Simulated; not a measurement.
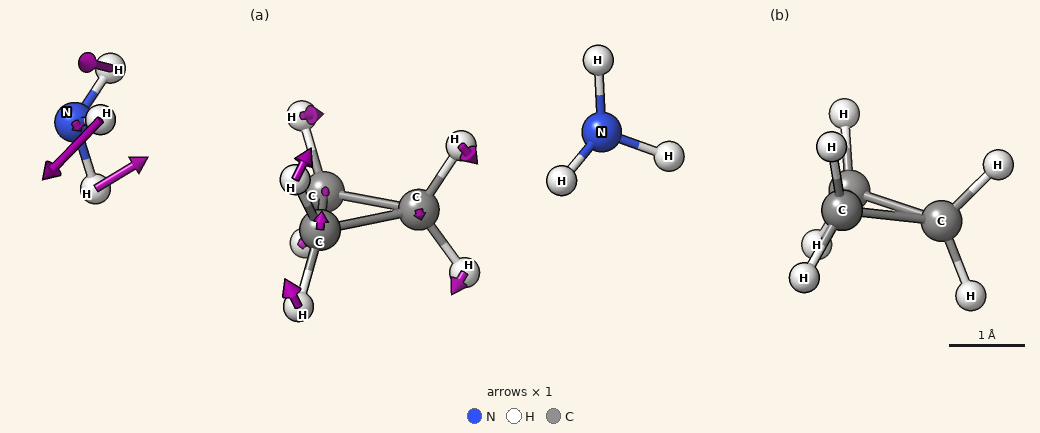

The structure of C$_{3}$H$_{9}$N before (left) and after (right) a relaxation, at one scale. The purple arrows give the displacements, at their true length.

A ball-and-stick model, seen from a free direction.

The run prepares the start of a later molecular dynamics calculation, from a guessed geometry.

Method: RKS r2SCAN/6-31G.

Input
```yaml
crystal:
  periodic: [false, false, false]
  atoms:
    - { symbol: "N", position_ang: [0.1304, -0.0481, -2.8124] }
    - { symbol: H, position_ang: [-0.6959, -0.5993, -2.6156] }
    - { symbol: H, position_ang: [0.8693, -0.3835, -2.2062] }
    - { symbol: H, position_ang: [-0.07, 0.908, -2.5449] }
    - { symbol: C, position_ang: [-0.3283, 0.1464, 1.9281] }
    - { symbol: C, position_ang: [-0.2297, -0.7112, 0.7055] }
    - { symbol: C, position_ang: [0.4815, 0.6052, 0.7561] }
    - { symbol: H, position_ang: [-1.2644, 0.6439, 2.131] }
    - { symbol: H, position_ang: [0.1943, -0.1701, 2.8178] }
    - { symbol: H, position_ang: [-1.102, -0.8007, 0.0753] }
    - { symbol: H, position_ang: [0.3584, -1.6151, 0.7598] }
    - { symbol: H, position_ang: [1.5574, 0.6043, 0.8456] }
    - { symbol: H, position_ang: [0.0989, 1.4203, 0.16] }
basis:
  gaussian: { orbitals: "6-31G" }
hamiltonian:
  xc: r2scan
relax:
  f_tol: 0.02
  max_steps: 40
scf:
  lower_state_search: "off"
```

Launched with:
```bash
dft run input.yaml --threads 1 --pin off --max-ram 2048MiB --backend cpu --events-out ev --progress --plain --runs-dir out
```

### Describe what moved and what it gained.

The relaxation stopped without meeting its thresholds, so the last structure isn't shown to be converged. It used up its limit of 40 steps. The atom that moves furthest after the best rigid fit is H2 (1.22 Å). By element the largest moves are H 1.22 Å, C 0.27 Å, N 0.17 Å. Among the contacts that change: C5–C6 1.497 → 1.515 Å, C5–H8 1.079 → 1.086 Å, N1–H2 1.013 → 1.008 Å. Bond angles that change, for instance: H2–N1–H3 107.4° → 115.9°, H2–N1–H4 107.5° → 115.6°. Over 32 accepted moves (39 points after the start) the energy falls by 2.44 kcal/mol. Largest force component: 0.66 eV/Å at the start, 0.087 eV/Å at the end. The line search rejected the trial steps at points 2, 12, 23, 24, 30, 31, 34 of the run, counted from 0. The forces were under the threshold at step 25 (counted from 0), but the run went on from there.

Limits of the set-up: the start holds two separate molecules, 2.7 Å apart at their closest, whose relative position is a soft coordinate and is computed without a dispersion correction.

Run time: the r2SCAN/6-31G relaxation behind this (13 atoms in its input) lasted 1.7 min of wall time on one thread (processor not recorded). The program was a development build.
